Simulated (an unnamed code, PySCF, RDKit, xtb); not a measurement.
**Which structure has the formula C3H4BeO?**

Task: start from the formula C3H4BeO, draw up candidate structures, narrow them down in stages, and characterise the one that lies lowest at 298.15 K.

Plan: many cheap relaxations first (GFN2-xTB), then density-functional screening, relaxation at r2SCAN-D4/def2-SVP, vibrations and a final energy. The numbers are computed, not measured.

7 further runs of the same task are left out: 7 set aside as unsound or not needed.

## (1) Candidates

A program enumerates the bonding patterns with one Lewis structure each (two rings at most, one unusual centre or charged pair), with their diastereomers. O–O, O–halogen and N–halogen bonds and N–N–N chains are not drawn. That gives 89 candidates, of which 5 could not be built in three dimensions.

c002 C=[C]1[Be][C@@H]1O; c017 C=C=[CH][Be][OH]; c046 [Be]1[O][C@@H]2C[C@H]12; c076 [BeH][C]#CCO; c093 O[C]1=C[CH2][Be]1; c094 [CH3][Be][CH]=C=O; c129 [BeH][C@@H]1[C@H]2O[C@@H]12; c138 [BeH]/[CH]=C/C=O; c156 C#[C][Be][CH2]O; c173 CO[C]1=[CH][Be]1; c175 [Be]1[C@@H]2C[C@@H]1O2; c179 [OH][Be][C]1=CC1; c189 OC[C]1=[CH][Be]1; c209 C[C]1=[C](O)[Be]1; c246 [BeH][C](C)=C=O; c260 [BeH][O]C#CC; c262 O/C=[C]1\[Be][CH2]1; c271 O[C@@]12[Be][C@@H]1C2; c276 [BeH][C]1=CCO1; c289 C#[C][Be][O]C; c310 [Be]1[CH2][C@]12CO2; c321 [Be]1[C@@H]2CO[C@H]12; c327 C[C@@H]1[Be][C]1=O; c346 O/C=[C]1/[Be][CH2]1; c356 [Be]1[O][C@H]2C[C@H]12; c377 [BeH][CH2]C=C=O; c396 [BeH][C]1=C(C)O1; c404 O[C@H]1[C@H]2[Be][C@@H]12; c416 [Be]1[CH]=CC[O]1; c423 [Be]1[CH2]C=C[O]1; c426 [BeH][C]1=C(O)C1; c439 C=[C]1[Be][CH2]O1; c453 [BeH][CH]=C=CO; c465 [CH3][Be][C]#CO; c480 [BeH][C]1(O)C=C1; c504 [BeH][C@H](O)C#C; c510 C=C1[CH2][Be][O]1; c527 [BeH][O]CC#C; c538 [BeH][C](O)=C=C; c542 [BeH][C]1=C[C@@H]1O; and 44 more.

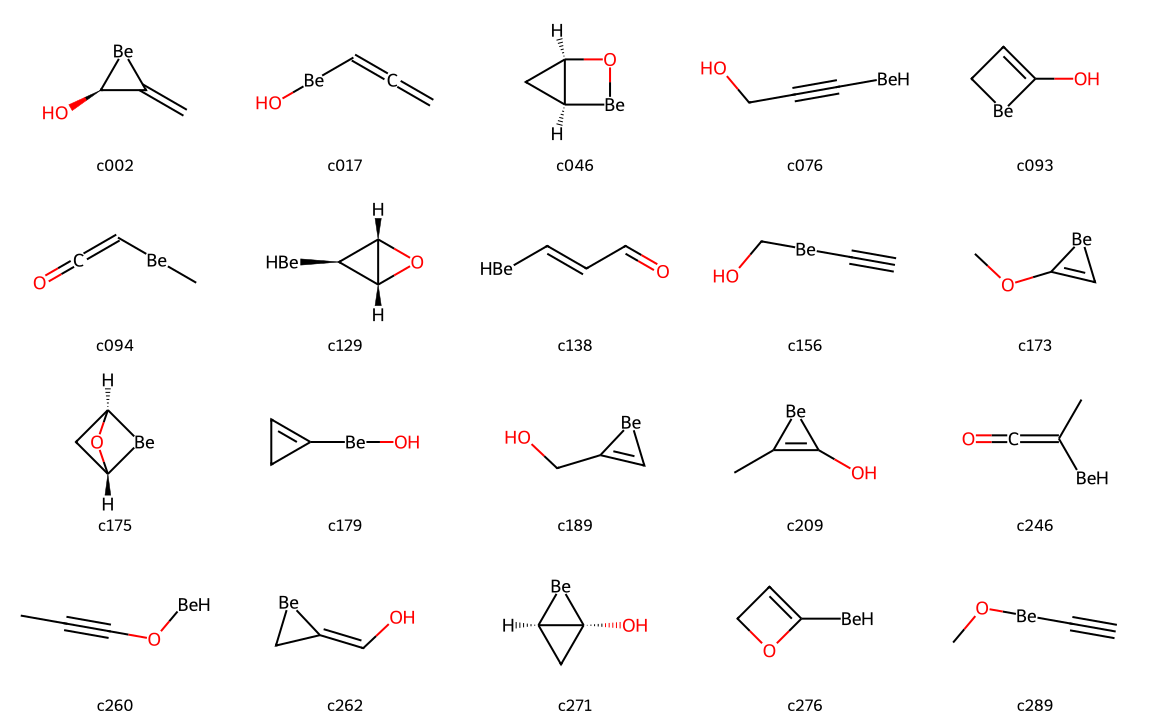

Structural formulas of the candidates (the first 20).

Candidates are built by distance geometry, with a force field where one applies, in up to four conformers (letters a to d). 14 starts with atoms placed at random are added, to find patterns that the rules miss.

## (2) Search with GFN2-xTB

All 113 starts are relaxed the same way. One of them, c076a (enumerated, embedded by distance geometry and UFF), in full:

Contents of start.xyz:

```xyz
9
c076a
C     -0.343285     0.007586    -0.768739
C      0.071035     0.586660     0.196353
C      0.564326     1.241040     1.410643
Be    -0.940316    -1.821821    -1.203083
O      0.480763     0.357706     2.510925
H     -0.293252    -2.467537     1.359919
H     -0.094702     2.153408     1.621595
H      1.597777     1.612904     1.212007
H      1.268061    -0.248522     2.405077
```

The run is started by

```sh
$ xtb start.xyz --gfn 2 --opt
```

The log of the run, cut to the lines that bear on the results:

```text
* xtb version 6.7.1
[...]
          :  # basis functions                  24          :
[...]
          :  # electrons                        24          :
[...]
          :  Hamiltonian                  GFN2-xTB          :
[...]
          :  net charge                          0          :
          :  unpaired electrons                  0          :
[...]
   *** convergence criteria satisfied after 70 iterations ***
[...]
   *** GEOMETRY OPTIMIZATION CONVERGED AFTER 29 ITERATIONS ***
[...]
   *** convergence criteria satisfied after 3 iterations ***
[...]
         ::                     SUMMARY                     ::
         :::::::::::::::::::::::::::::::::::::::::::::::::::::
         :: total energy             -13.133471991842 Eh    ::
         :: gradient norm              0.000607038116 Eh/a0 ::
         :: HOMO-LUMO gap              4.790198433713 eV    ::
         ::.................................................::
         :: SCC energy               -13.335630245452 Eh    ::
         :: -> isotropic ES           -0.008181324904 Eh    ::
         :: -> anisotropic ES          0.006948636197 Eh    ::
         :: -> anisotropic XC         -0.004857476280 Eh    ::
         :: -> dispersion             -0.003775581643 Eh    ::
         :: repulsion energy           0.202158253610 Eh    ::
         :: add. restraining           0.000000000000 Eh    ::
         :: total charge               0.000000000000 e     ::
         :::::::::::::::::::::::::::::::::::::::::::::::::::::
[...]
        12        2.0000           -0.3951528             -10.7527 (HOMO)
        13                         -0.2191163              -5.9625 (LUMO)
[...]
          | TOTAL ENERGY              -13.133471991842 Eh   |
          | GRADIENT NORM               0.000607038116 Eh/α |
          | HOMO-LUMO GAP               4.790198433713 eV   |
           -------------------------------------------------
[...]
```

## (3) What the search left

92 of the 113 relaxations converged; 12 ended on a minimum already found. 80 distinct structures remain, the lowest 22 here:

| label | start | SMILES after | spin | energy (kcal/mol) | note |
| --- | --- | --- | --- | --- | --- |
| c260a | drawn | [BeH][O]C#CC | singlet | 0.0 |  |
| c726a | drawn | CC#[C][Be][OH] | singlet | 18.7 |  |
| c795a | drawn | [BeH][O]C1=CC1 | singlet | 20.5 |  |
| c848b | drawn | [CH2][C]1[BeH]2[O][CH]21 ‡ | singlet | 24.7 | bonds changed |
| c644b | drawn | [BeH]1[CH][CH][CH][O]1 ‡ | singlet | 25.5 | bonds changed |
| c416a | drawn | [Be]1[CH]=CC[O]1 | singlet | 29.0 |  |
| c423a | drawn | [Be]1[CH2]C=C[O]1 | singlet | 29.7 |  |
| c377a | drawn | [CH]1[CH2]2[BeH]3[O][C]132 ‡ | singlet | 31.8 | bonds changed |
| c321a | drawn | [CH]1[CH]2[BeH]3[CH]1[O]32 ‡ | singlet | 32.1 | bonds changed |
| c715a | drawn | C#C[CH2][Be][OH] | singlet | 36.3 |  |
| c783a | drawn | [CH2][CH][C]1[BeH][O]1 ‡ | singlet | 37.7 | bonds changed |
| c719b | drawn | [CH2][C]1[CH]2[BeH][O]12 ‡ | singlet | 39.6 | bonds changed |
| c510a | drawn | [CH2][C]1[CH2][Be][O]1 ‡ | singlet | 39.8 |  |
| c300 | random and drawn | [O][C][CH]1[BeH][CH2]1 ‡ | singlet | 39.9 |  |
| c046a | drawn | [CH2]1[CH]2[Be]3[O][CH]132 ‡ | singlet | 42.4 | bonds changed |
| c780a | drawn | [O][C]1[CH]2[BeH][CH2]12 ‡ | singlet | 43.1 | bonds changed |
| c322 | random | [BeH2][O][CH][C][CH] ‡ | singlet | 43.2 |  |
| c564 | random | [OH][Be][C]1=CC1 | singlet | 43.9 |  |
| c998a | drawn | [CH2][C]1[Be][O][CH2]1 ‡ | singlet | 44.9 | bonds changed |
| c130 | random | [CH][C][CH]1[BeH2][O]1 ‡ | singlet | 46.0 |  |
| c644a | drawn | [O][C]1[H][BeH][CH][CH]1 ‡ | singlet | 46.2 | bonds changed |
| c679a | drawn | [CH3][C]12[CH][Be]1[O]2 ‡ | singlet | 46.4 | bonds changed |

‡ marks the bonded skeleton alone, with all bonds drawn single: no Lewis structure was assigned that passes a check against the bond lengths.

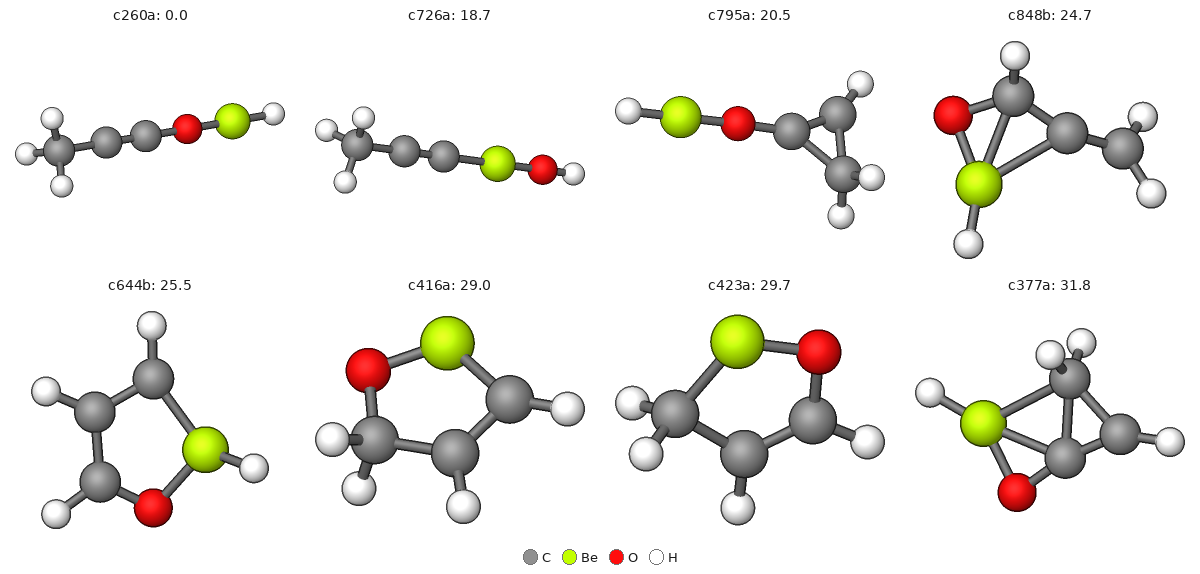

The 8 lowest minima that did not fall apart, with their GFN2-xTB energies in kcal/mol.

## (4) Second filter: single points

A choice of the minima (the low ones first, few conformers of a pattern, up to a cap) and the lowest that fell apart get a single point at r2SCAN-D4/def2-SVP on the tight-binding geometry, and one at HF/STO-3G for comparison. The lowest singlets are also tried as triplets at the same geometry (label ending in t). The first, c260a:

Contents of input.yaml:

```yaml
crystal:
  periodic: [false, false, false]
  atoms:
    - {symbol: C, position_ang: [-0.002124, -0.155462, 0.567543]}
    - {symbol: C, position_ang: [0.497537, 0.532354, 1.413801]}
    - {symbol: C, position_ang: [1.081292, 1.369757, 2.443151]}
    - {symbol: Be, position_ang: [-1.078011, -1.687471, -1.313615]}
    - {symbol: O, position_ang: [-0.517793, -0.889712, -0.333700]}
    - {symbol: H, position_ang: [-1.580047, -2.417492, -2.210512]}
    - {symbol: H, position_ang: [1.927499, 1.927396, 2.040468]}
    - {symbol: H, position_ang: [1.430266, 0.756412, 3.274647]}
    - {symbol: H, position_ang: [0.341813, 2.078598, 2.817349]}
basis:
  gaussian: {orbitals: def2-SVP}
hamiltonian: {xc: {name: r2SCAN}, dispersion: d4}
scf: {lower_state_search: off}
```

The run is started by

```sh
$ dft run input.yaml --threads 1 --pin off --max-ram 2610MiB --events-out events.jsonl --progress --plain --runs-dir runs
```

The log of the run, cut to the lines that bear on the results:

```text
Warning: RAYON_NUM_THREADS=1 ignored (pool sized by the plan → 1); use --threads N
Functional definition: r2SCAN
  name "r2SCAN"
[...]
983 factors; their error is unknown
[...]
mean field -5615.70405097 eV, -206.3733174122 hartree, gradient 5.0e-6 eV, S^2 0.000000; 0 other end points of the search recorded, 0 dependent functions left out
reference -5615.70406639 eV, -206.3733179787 hartree; 17, 17 occupied and 68, 68 virtual orbitals, 983 factors
Total energy: -5615.73975585 eV, -206.3746295423 hartree
Checks for a lower state left out: stability, starts, cluster_reference, orbital_swaps, neighbouring_geometries, increment
```

Wall time 2.3 s (1 thread of Arm Neoverse V1, shared host).

Relative energies in kcal/mol, each column from its lowest structure that stays in one piece:

| label | SMILES | spin | GFN2-xTB | HF/STO-3G | r2SCAN-D4/def2-SVP |
| --- | --- | --- | --- | --- | --- |
| c726a | CC#[C][Be][OH] | singlet | 18.7 | 0.0 | 0.0 |
| c715a | C#C[CH2][Be][OH] | singlet | 36.3 | 21.8 | 20.6 |
| c416a | [Be]1[CH]=CC[O]1 | singlet | 29.0 | 9.2 | 21.5 |
| c423a | [Be]1[CH2]C=C[O]1 | singlet | 29.7 | 14.0 | 23.0 |
| c644b | [BeH]1[CH][CH][CH][O]1 ‡ | singlet | 25.5 | 22.6 | 36.2 |
| c260a | [BeH][O]C#CC | singlet | 0.0 | 14.4 | 37.9 |
| c510a | [CH2][C]1[CH2][Be][O]1 ‡ | singlet | 39.8 | 36.1 | 38.1 |
| c783a | [CH2][CH][C]1[BeH][O]1 ‡ | singlet | 37.7 | 33.0 | 44.4 |
| c848b | [CH2][C]1[BeH]2[O][CH]21 ‡ | singlet | 24.7 | 54.0 | 47.2 |
| c795a | [BeH][O]C1=CC1 | singlet | 20.5 | 39.0 | 51.3 |
| c300 | [O][C][CH]1[BeH][CH2]1 ‡ | singlet | 39.9 | 65.4 | 52.8 |
| c377a | [CH]1[CH2]2[BeH]3[O][C]132 ‡ | singlet | 31.8 | 66.9 | 57.7 |
| c321a | [CH]1[CH]2[BeH]3[CH]1[O]32 ‡ | singlet | 32.1 | 55.9 | 79.6 |
| c719b | [CH2][C]1[CH]2[BeH][O]12 ‡ | singlet | 39.6 | 69.5 | 82.6 |
| c714a | [Be].[CH2][CH][CH][O] ‡ | singlet | 116.2 | 112.7 | 95.2 |
| c726at | CC#[C][Be][OH] | triplet | – | – | 112.4 |
| c416at | [Be]1[CH]=CC[O]1 | triplet | – | – | 122.3 |
| c715at | C#C[CH2][Be][OH] | triplet | – | – | 142.2 |

‡ marks the bonded skeleton alone, with all bonds drawn single: no Lewis structure was assigned that passes a check against the bond lengths.

## (5) Third filter: density-functional geometries

3 candidates are relaxed at r2SCAN-D4/def2-SVP (chosen among the lowest in one piece). The first, c726a:

Contents of input.yaml:

```yaml
basis:
  gaussian:
    orbitals: def2-SVP
crystal:
  periodic: [false, false, false]
  atoms:
    - symbol: C
      position_ang: [-0.144685, 1.366894, -0.814372]
    - symbol: C
      position_ang: [0.120243, 0.571569, 0.369757]
    - symbol: C
      position_ang: [0.339320, -0.093116, 1.354751]
    - symbol: Be
      position_ang: [0.638907, -0.997760, 2.711516]
    - symbol: O
      position_ang: [0.892508, -1.744614, 3.840165]
    - symbol: H
      position_ang: [-0.158265, 0.728754, -1.698261]
    - symbol: H
      position_ang: [-1.111092, 1.863907, -0.723895]
    - symbol: H
      position_ang: [0.630377, 2.123642, -0.938138]
    - symbol: H
      position_ang: [1.062831, -2.250078, 4.613432]
hamiltonian:
  xc: {name: r2SCAN}
  dispersion: d4
scf:
  lower_state_search: off
relax:
  f_tol: 0.003
```

The run is started by

```sh
$ dft run input.yaml --threads 1 --pin off --max-ram 2610MiB --events-out events.jsonl --progress --plain --runs-dir runs
```

The log of the run, cut to the lines that bear on the results:

```text
Warning: RAYON_NUM_THREADS=1 ignored (pool sized by the plan → 1); use --threads N
[...]
Functional definition: r2SCAN
  name "r2SCAN"
[...]
983 factors; their error is unknown
[...]
mean field -5617.34844544 eV, -206.4337477943 hartree, gradient 1.4e-6 eV, S^2 0.000000; 0 other end points of the search recorded, 0 dependent functions left out
[...]
reference -5617.34845927 eV, -206.4337483028 hartree; 17, 17 occupied and 68, 68 virtual orbitals, 983 factors
[...]
Atom 5 at    -0.161554     0.734128    -1.715953 Å, force     0.000073    -0.000082     0.000125 eV/Å
Atom 6 at    -1.118164     1.874606    -0.739475 Å, force    -0.000056     0.000080    -0.000162 eV/Å
Atom 7 at     0.629647     2.135541    -0.954783 Å, force     0.000048    -0.000055    -0.000026 eV/Å
Atom 8 at     1.063674    -2.262903     4.626505 Å, force    -0.000122     0.000303    -0.000204 eV/Å
Dipole moment:     0.002750    -0.009780     0.021712 e Å
Checks for a lower state left out: stability, starts, cluster_reference, orbital_swaps, neighbouring_geometries, increment
```

Run time: 16 s. Hardware: 1 thread of Arm Neoverse V1, shared host.

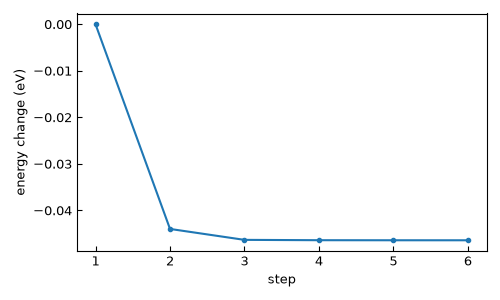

Energy along the run, all evaluated steps.

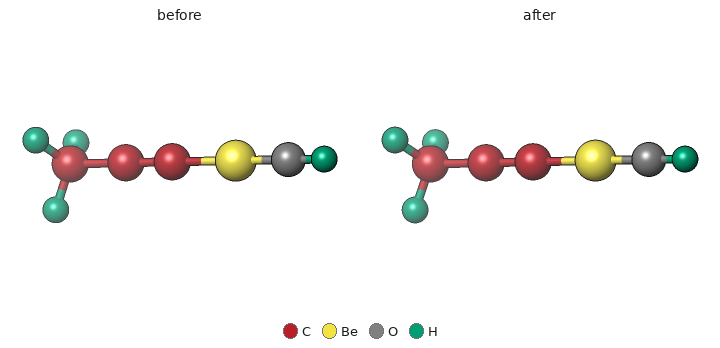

Before and after, at one scale.

After the run. Bond lengths: C1–C2 1.451 Å, C2–C3 1.229 Å, C3–Be4 1.629 Å, Be4–O5 1.389 Å, C1–H6 1.102 Å, C1–H7 1.102 Å, C1–H8 1.102 Å, O5–H9 0.948 Å. Angles: C1–C2–C3 180.0°, C2–C3–Be4 180.0°, C3–Be4–O5 180.0°, C2–C1–H6 111.2°, C2–C1–H7 111.2°, C2–C1–H8 111.2°, Be4–O5–H9 179.3°, H6–C1–H7 107.7°, H6–C1–H8 107.7°, H7–C1–H8 107.7°.

[end of part 1 of 3]
